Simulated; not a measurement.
Single-point calculation of EuFe$_{2}$P$_{2}$

EuFe$_{2}$P$_{2}$ (I4/mmm, 5 atoms in the cell), computed with DFT PBE+U, scalar-relativistic, plane waves, PAW, Ueff = 6 eV on Eu f, spin-polarised.

Figures and captions count atoms from 1; the log counts them from 0 in places.

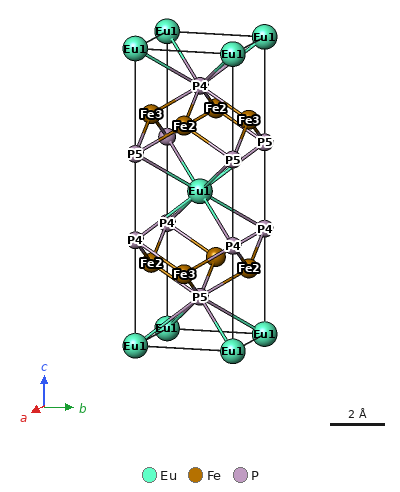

**Figure 1.** The input geometry (ball-and-stick view of the cell 2 times as large as that of the calculation, set on its symmetry axes, seen slightly off an axis; atoms are numbered from 1 in the order of the input).

Summary

```json
{"quantity": "outcome", "value": "converged"}
{"quantity": "space group (tolerance 0.01 Å)", "value": "I4/mmm (139)"}
{"quantity": "electrons treated", "value": "59"}
{"quantity": "free energy", "value": "−19242.8401 eV"}
{"quantity": "Fermi energy", "value": "13.603 eV"}
{"quantity": "gap on the k-point mesh", "value": "none (metallic)"}
{"quantity": "net moment of the cell", "value": "6.86 μB"}
{"quantity": "integrated absolute moment", "value": "7.36 μB"}
{"quantity": "pressure", "value": "−4.61 GPa"}
{"quantity": "largest force (length of the vector), held atoms and coordinates included", "value": "1.178 eV/Å"}
{"quantity": "hardware", "value": "2 threads of Intel Xeon @ 2.50GHz (Skylake/Cascade Lake), 189 GiB of memory available, shared host"}
{"quantity": "wall time", "value": "43 s (CPU time 79 s)"}
{"quantity": "peak memory", "value": "0.77 GiB"}
```

Notes

DFT+U on an f shell has many self-consistent states, and spin–orbit coupling is left out here.

Input file
```yaml
crystal:
  lattice:
    - [-1.9089, 1.9089, 5.6186]
    - [1.9089, -1.9089, 5.6186]
    - [1.9089, 1.9089, -5.6186]
  atoms:
    - { symbol: Eu, position: [0.0, 0.0, 0.0], spin: 7.0 }
    - { symbol: Fe, position: [0.25, 0.75, 0.5], spin: 2.5 }
    - { symbol: Fe, position: [0.75, 0.25, 0.5], spin: 2.5 }
    - { symbol: P, position: [0.3548, 0.3548, 0.0] }
    - { symbol: P, position: [0.6452, 0.6452, 0.0] }
basis:
  ecutwfc: 420
  ecutrho_ratio: 4
kpoints:
  mp_grid: { grid: [8, 8, 8] }
hamiltonian:
  xc: pbe
  hubbard: { sites: [{ species: Eu, l: f, u_eff: 6.0 }] }
  pseudopotentials: { kind: paw, frozen_core: stored }
scf:
  occupations: { method: gaussian, width: 0.05 }
  lower_state_search: "off"
output:
  forces: true
  stress: true
  eigenvalues: true
  populations: true
  hubbard: { sites: [{ species: Eu, l: f }] }
magnetization:
  spin_polarized: true
checkpoint:
  read: start.run
  write: ck
  compress: false
  write_wavefunctions: false
  write_every: 100000
```

Run as:
```bash
dft run input.yaml --threads 2 --pin off --max-ram 5120MiB --backend cpu --events-out ev --progress --plain --runs-dir out
```

The program's output
```
basis.fft_grid_basis auto: the FFT boxes are laid along the combinations [[1, 0, 1], [0, 1, 1], [0, 0, 1]] of the cell's own vectors, 3.818, 3.818 and 6.233 Å long. The dense box has 27×27×45 points. Along the cell's own vectors, as sized, it would have 45×45×45, 2.78 times as many. Of the 16 symmetry operations that the crystal satisfies within crystal.symmetry.tolerance (time reversal apart; of a slab, those that keep its plane) the dense box along the cell's own vectors carries 16, and the one as laid loses 12 of those. basis.fft_grid_basis: typed keeps the cell's own vectors: state it where this run's energies or levels are differenced outside the engine with another run's, or held beside a run that keeps those vectors.
Eu: projections on atomic orbitals take those of the free atom [Kr 4d10] 4f7 5s2 5p6 5d0 6s2, of charge +0.00 (hamiltonian.pseudopotentials.projection_atoms); the dataset's partial waves leave at most 1.0e-3 of an orbital's norm unspanned inside its sphere
Fe: projections on atomic orbitals take those of the free atom [Ne] 3s2 3p6 3d6 4s2, of charge +0.00 (hamiltonian.pseudopotentials.projection_atoms); the dataset's partial waves leave at most 1.1e-6 of an orbital's norm unspanned inside its sphere
P: projections on atomic orbitals take those of the free atom [Ne] 3s2 3p3, of charge +0.00 (hamiltonian.pseudopotentials.projection_atoms); the dataset's partial waves leave at most 1.0e-7 of an orbital's norm unspanned inside its sphere
Engine: dft, x86_64-unknown-linux-gnu
Pseudopotentials: kind: paw
Pseudopotential: Eu, paw, valence charge 17, recommended cutoff 420 eV (normal), Eu.paw
Pseudopotential: Fe, paw, valence charge 16, recommended cutoff 420 eV (normal), Fe.paw
Pseudopotential: P, paw, valence charge 5, recommended cutoff 420 eV (normal), P.paw
Functional definition: PBE
  parameter kappa = 0.804
  parameter beta = 0.06672455060314922
  exchange = pbe_x(kappa = kappa, mu = beta*pi^2/3)
  correlation = pbe_c(beta = beta)
Crystal: 5 atoms, lattice volume = 81.894 Å³
Basis set: ecut = 420 eV, 1615 PW (Γ), FFT grids on a1+a3, a2+a3, a3, exchange–correlation on 54×54×90 points (8 copies of the dense FFT grid, shifted against one another)
Bands: 43, of which v1, the nominal top of the filled ones, is band 30 counted from 1 (29 counted from 0)
Symmetry: 16 space group operations
Space group: I4/mmm (ITA 139), of the structure as read, at distance tolerance 4.3e-5 Å
Magnetic group: BNS 139.531 (UNI 1191), of the structure as read, at distance tolerance 4.3e-5 Å
k-points: 59 of 512
Non-local potential: Eu, projectors of the file, l = 0: 3, l = 1: 2, l = 2: 2, l = 3: 3
Non-local potential: Fe, projectors of the file, l = 0: 3, l = 1: 2, l = 2: 3, l = 3: 1
Non-local potential: P, projectors of the file, l = 0: 2, l = 1: 2, l = 2: 2
PAW form: soft (Blöchl's): semilocal exchange-correlation on the pseudo side does not see the compensation charge
PAW one-centre angular grid: Eu, 590 points (default); XC on 64 Gauss nodes
PAW one-centre angular grid: Fe, 590 points (default); XC on 64 Gauss nodes
PAW one-centre angular grid: P, 110 points (default); XC on 64 Gauss nodes
Initial density: read from a saved state, or passed on in memory by an earlier SCF of this step, an earlier step, the calling program or the single point that the run made first
Stability of the state it starts from, as read at its close in the collinear treatment: not read negative (Ritz values of 1 − χ₀K, real part plus size of imaginary part, from 0.73 to 1.4, by its mixing steps under the symmetry group of the SCF that read it); its run was given moments
Starting moments: Σ|m| = 12 μB on 3 of 5 sites; this step starts from the density that it was given
Initial wavefunctions: pseudopotential atomic-orbital guess
Functional: x = pbe(κ = 0.804, μ = 0.2195149727645171), c = pbe(β = 0.06672455060314922)
iter 1 solved again at ethr=5.32e-7 eV; its pass at ethr=3.10e-3 eV (dr2=3.14e-4 eV) is discarded
SCF iter   1: F=—  HF=-19242.839575 eV  |F-HF|=—  |Δ(HF+E_count)|=         —  Δρ=1.18e-3 (↑1.18e-3 ↓8.55e-4)  dr2=3.23e-4  dr2_m=7.01e-4  M=6.925 μB ∫|m|=7.289 μB  β_m=0.30  ethr=5.32e-7  ⟨swp⟩=3.5  Hψ=37450  notcnv=0
preconditioner: auto → Kerker (q_TF=auto, 2.583 Å⁻¹)  [metal: Δε(μ)=0.004 eV  Ē_g=10.167 eV  σ=0.050 eV  W_gap=0.05  n_scr=32 (ndim 8)  ℏωp=26.3 eV  f_vac=0.000  D(μ)=3.53/eV (n_scr^D=32)]
spin=Collinear: Kerker preconditioning applied to the charge; magnetization (m = ρ↑ − ρ↓) channel mixes plain (no charge-response kernel on spin).
SCF iter   2: F=—  HF=-19242.839680 eV  |F-HF|=—  |Δ(HF+E_count)|=   1.04e-4  Δρ=9.93e-4 (↑7.53e-4 ↓9.93e-4)  dr2=1.29e-4  dr2_m=5.47e-4  M=6.918 μB ∫|m|=7.295 μB  β_m=0.65  ethr=5.32e-7  ⟨swp⟩=2.2  Hψ=6262  notcnv=0
SCF iter   3: F=—  HF=-19242.839876 eV  |F-HF|=—  |Δ(HF+E_count)|=   1.96e-4  Δρ=9.38e-4 (↑9.38e-4 ↓4.46e-4)  dr2=2.62e-4  dr2_m=3.40e-4  M=6.906 μB ∫|m|=7.308 μB  β_m=0.52  ethr=2.19e-7  ⟨swp⟩=2.0  Hψ=7417  notcnv=0
SCF iter   4: F=—  HF=-19242.840030 eV  |F-HF|=—  |Δ(HF+E_count)|=   1.55e-4  Δρ=5.05e-4 (↑3.68e-4 ↓5.05e-4)  dr2=9.14e-5  dr2_m=1.26e-4  M=6.886 μB ∫|m|=7.326 μB  β_m=0.68  ethr=2.19e-7  ⟨swp⟩=2.4  Hψ=9010  notcnv=0
SCF iter   5: F=—  HF=-19242.840066 eV  |F-HF|=—  |Δ(HF+E_count)|=   3.55e-5  Δρ=2.31e-4 (↑2.26e-4 ↓2.31e-4)  dr2=2.65e-5  dr2_m=3.22e-5  M=6.867 μB ∫|m|=7.349 μB  β_m=0.77  ethr=1.55e-7  ⟨swp⟩=2.0  Hψ=8676  notcnv=0
SCF iter   6: F=—  HF=-19242.840091 eV  |F-HF|=—  |Δ(HF+E_count)|=   2.54e-5  Δρ=1.59e-4 (↑1.59e-4 ↓4.66e-5)  dr2=1.70e-5  dr2_m=5.59e-6  M=6.860 μB ∫|m|=7.356 μB  β_m=0.78  ethr=4.48e-8  ⟨swp⟩=2.0  Hψ=7599  notcnv=0
SCF iter   7: F=—  HF=-19242.840095 eV  |F-HF|=—  |Δ(HF+E_count)|=   4.04e-6  Δρ=5.16e-5 (↑5.16e-5 ↓3.33e-5)  dr2=6.57e-6  dr2_m=2.57e-7  M=6.856 μB ∫|m|=7.361 μB  β_m=0.82  ethr=2.89e-8  ⟨swp⟩=2.1  Hψ=7369  notcnv=0
SCF iter   8: F=—  HF=-19242.840095 eV  |F-HF|=—  |Δ(HF+E_count)|=   1.21e-7  Δρ=1.25e-5 (↑1.25e-5 ↓8.07e-6)  dr2=2.89e-7  dr2_m=8.88e-9  M=6.855 μB ∫|m|=7.361 μB  β_m=0.91  ethr=1.11e-8  ⟨swp⟩=1.6  Hψ=5789  notcnv=0
SCF iter   9: F=-19242.840095 eV  HF=-19242.840095 eV  |F-HF|=4.93e-9  |Δ(HF+E_count)|=   1.49e-8  Δρ=2.33e-6 (↑2.33e-6 ↓1.76e-6)  dr2=1.61e-8  dr2_m=1.09e-9  M=6.855 μB ∫|m|=7.361 μB  ethr=1.69e-10  ⟨swp⟩=4.7  Hψ=23681  notcnv=0
SCF 1 converged in 9 iterations: F = -19242.840095 eV  dr2 = 1.61e-8
  greatest PAW one-centre occupation: 1.000 electrons in one spin orbital (limit 2), on the Fe atom at site 2 (counted from 0), in its partial waves of l = 0
SCF converged after 9 iterations
Magnetization: 6.8553 μB (32.9277 up, 26.0723 down)
Absolute magnetization: 7.3614 μB (∫|ρ↑−ρ↓|, with the PAW one-centre terms)
Spin contamination: 0.1896 ħ² per cell (⟨S²⟩ above its minimum at these occupations)
Per-site moments (μB) at R_I (Å): [(6.892132067426087, 1.3011777630827044), (-0.09093356284109004, 0.9252126626739362), (-0.09093356284109001, 0.9252126626739362), (-0.022533949653641354, 0.9252126626739362), (-0.022533949653641274, 0.9252126626739362)]
Free energy (F): -19242.840095 eV
Harris-Foulkes:  -19242.840095 eV  (|F-HF|=4.93e-9)
Internal energy: -19242.835830 eV  (E = F + TS)
E sigma→0 (E₀):  -19242.837963 eV
Entropy (-TS):   -0.004265 eV (-0.853 meV/atom)
Fermi energy:    13.602906 eV
--- Per-component energies (eV) ---
  E_band       = -479.810721
  E_kinetic    = 1208.455683
  E_local      = -7981.615667  (includes V_loc(G=0)·N_el)
  E_nonlocal   = 973.928305
  E_hartree    = 3404.389716
  E_xc         = -540.871894
  E_vxc        = -634.687036  (∫ρ·V_xc dr)
  E_hubbard    = 0.217750  (on-site DFT+U / exact-exchange correction)
  E_vhub       = -20.441780  (the Hubbard potential's part of the band-sum identity)
  E_paw        = -10258.653544  (= ΣΔE_a)
  E_vpaw       = -834.229699  (= ΣTr[D̂ρ^β])
  E_aug_tail   = 0.001656  (compensation charges beyond the density's cutoff)
  E_ewald      = -6048.687835
  E_smearing   = -0.004265  (= −TS)
  E_closure    = -0.000000  (closes the sum)
  Σ components = -19242.840095   (vs F -19242.840095, Δ=0.00e0)
--- Forces (eV/Å), atoms counted from 1 ---
  atom   1  Eu    -0.00000000     0.00000000    -0.00000000
  atom   2  Fe    -0.00000000    -0.00000000     0.00000000
  atom   3  Fe     0.00000000     0.00000000     0.00000000
  atom   4  P     -0.00000000    -0.00000000    -1.17781873
  atom   5  P      0.00000000     0.00000000     1.17781873
  max |Σ_I F_I| component: 4.44e-16 eV/Å
--- Stress (GPa, compression-positive) ---
       -4.406343       0.000000       0.000000
        0.000000      -4.406343       0.000000
        0.000000      -0.000000      -5.017260
  P = ⅓ Tr σ = -4.6100 GPa (-46.100 kbar)
--- Band table (eV; the first three rows and the last of 118) ---
  k-point 0 ↑: bands = ["-72.9521", "-72.9305", "-39.1607", "-39.1607", "-39.0526", "-39.0526", "-38.9311", "-38.9061", "-26.7293", "-5.6115", "-5.5341", "-5.5341", "1.1705", "3.4217", "7.7539", "9.7572", "9.8392", "9.8392", "10.5982", "10.5982", "11.0103", "11.3780", "11.5858", "11.5858", "11.6761", "11.7268", "11.8133", "11.8133", "12.7630", "13.0866", "13.4173", "13.5912", "13.5912", "13.8467", "14.3972", "16.3251", "16.3251", "16.8990", "17.3625", "18.2884", "18.3505", "18.8145", "18.9423"]
  k-point 1 ↑: bands = ["-72.9505", "-72.9320", "-39.1629", "-39.1434", "-39.0706", "-39.0510", "-38.9292", "-38.9079", "-26.7247", "-5.5956", "-5.5927", "-5.5784", "1.4415", "3.3944", "8.0528", "9.4193", "9.8957", "9.9005", "9.9630", "10.6177", "11.1311", "11.5275", "11.5581", "11.5948", "11.6747", "11.7730", "11.7741", "11.7870", "12.8983", "12.9351", "13.2811", "13.3161", "13.4338", "13.8541", "14.4994", "15.1899", "16.7454", "16.9671", "17.3579", "18.2412", "18.5172", "18.9580", "19.1297"]
  k-point 2 ↑: bands = ["-72.9468", "-72.9358", "-39.1681", "-39.1141", "-39.1014", "-39.0471", "-38.9247", "-38.9122", "-26.7135", "-5.7172", "-5.6841", "-5.5507", "2.0908", "3.3705", "8.2039", "8.8944", "9.2413", "10.0573", "10.2232", "10.5955", "11.2786", "11.5318", "11.6058", "11.6165", "11.6651", "11.7082", "11.7584", "11.8596", "12.6063", "12.7854", "12.8210", "13.0127", "13.1823", "13.8303", "14.6070", "14.6131", "15.9692", "17.4413", "17.6856", "17.7239", "18.2157", "18.7739", "19.0296"]
  k-point 58 ↓: bands = ["-73.0563", "-73.0344", "-39.2420", "-39.2420", "-39.1343", "-39.1343", "-39.0740", "-39.0490", "-23.6107", "-3.4136", "-3.1818", "-3.1818", "1.8918", "2.6134", "8.4223", "9.7855", "9.7855", "9.7868", "10.6936", "10.6936", "10.9677", "12.2692", "13.2335", "13.4730", "13.7975", "13.7975", "14.2713", "14.3249", "15.4672", "16.3846", "16.3846", "17.6561", "18.7715", "19.1613", "19.8052", "19.8867", "19.8867", "19.9192", "19.9192", "20.3245", "20.9448", "22.1019", "22.3865"]
Occupation matrices written to [file]
--- Löwdin populations: 5 sites ---
  site symbol       q [e]    m [muB]
     0     Eu     17.1023     7.1159
     1     Fe     15.6783    -0.0937
     2     Fe     15.6783    -0.0937
     3      P      5.0131    -0.0421
     4      P      5.0131    -0.0421
  spilling = 0.008730 (of n_electrons = 59.000000)
--- Occupation matrices: 1 shell (run DFT+U table (all-electron-ortho-atomic); ε = 4.95e-4) ---
  Eu0 f_4F: site group D4h (4/mmm)
  Eu0 f_4F up     Tr n = 6.9430  λ = 0.983 0.992 0.992 0.992 0.994 0.994 0.995  [xyz 1.00 B1u(1.00) | 3× z(x2-y2) 0.33 Eu(0.67) | 2× xz2 0.25 Eu(1.00) | z3 1.00 A2u(1.00)]
  Eu0 f_4F dn     Tr n = 0.0161  λ = 0.002 0.002 0.002 0.002 0.002 0.002 0.004  [2× x(x2-3y2) 0.41 Eu(1.00) | 4× z3 0.25 Eu(0.50) | xyz 1.00 B1u(1.00)]
  Tr n, λ and their labels are of the run-group-symmetrised matrices; stabiliser: 16 of 32 elements of G0×{1,Θ} (closed), max defect 2.7e-15 at τ = 1.0e-4
```

File populations.tsv
```
# site	symbol	l	j	q_up	q_dn
# orbitals = lowdin
# n_electrons = 59.000000
# spilling = 0.008730
# projection_atom_Eu: [Kr 4d10] 4f7 5s2 5p6 5d0 6s2
# projection_atom_Fe: [Ne] 3s2 3p6 3d6 4s2
# projection_atom_P: [Ne] 3s2 3p3
0	Eu	0_5S	-	0.975110	0.977764
0	Eu	0_6S	-	0.225077	0.201768
0	Eu	1_5P	-	2.988939	2.981035
0	Eu	2_5D	-	0.971298	0.812129
0	Eu	3_4F	-	6.948643	0.020492
1	Fe	0_3S	-	0.987025	0.986955
1	Fe	0_4S	-	0.254277	0.255666
1	Fe	1_3P	-	2.995985	2.995958
1	Fe	2_3D	-	3.554993	3.647429
2	Fe	0_3S	-	0.987025	0.986955
2	Fe	0_4S	-	0.254277	0.255666
2	Fe	1_3P	-	2.995985	2.995958
2	Fe	2_3D	-	3.554993	3.647429
3	P	0_3S	-	0.715910	0.726716
3	P	1_3P	-	1.769578	1.800853
4	P	0_3S	-	0.715910	0.726716
4	P	1_3P	-	1.769578	1.800853
```

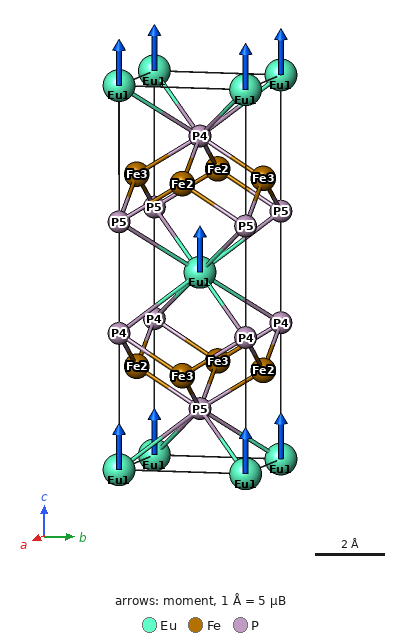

**Figure 2.** Magnetic moments of the sites as blue arrows (ball-and-stick view of the cell 2 times as large as that of the calculation, set on its symmetry axes, seen slightly off an axis; atoms are numbered from 1 in the order of the input); small moments hardly show. The run is collinear, so the axis drawn is arbitrary. Site moments: Eu1 (6.89 μB); Fe2, Fe3 (−0.09 μB). They are counted near the atoms and needn't add up to the moment of the cell.

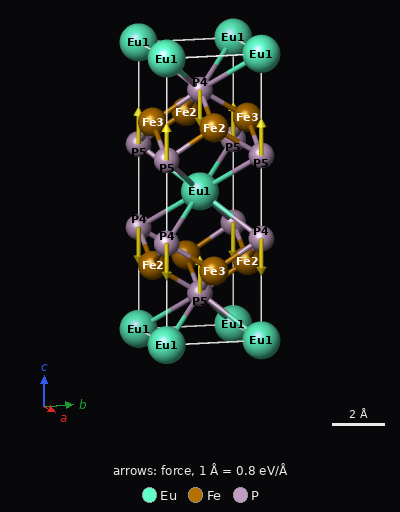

**Figure 3.** Forces on the atoms as yellow arrows (ball-and-stick view of the cell 2 times as large as that of the calculation, set on its symmetry axes, seen slightly off an axis; atoms are numbered from 1 in the order of the input). The largest act on P4, P5 (1.18 eV/Å). The geometry is not a stationary point of this energy.

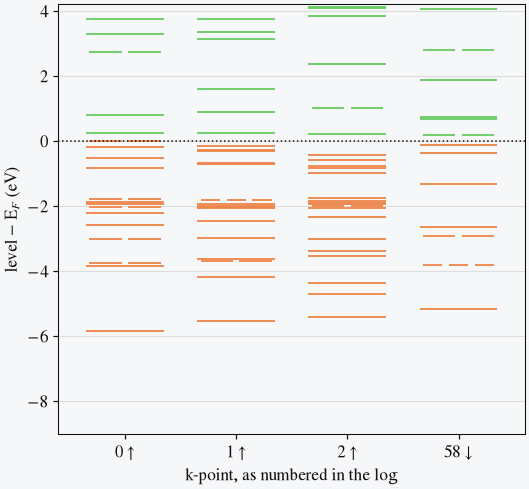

**Figure 4.** Kohn–Sham levels near the Fermi level (dotted) at the few k-points that the log prints; levels within 0.02 eV of each other stand side by side. The system is metallic on the full mesh.
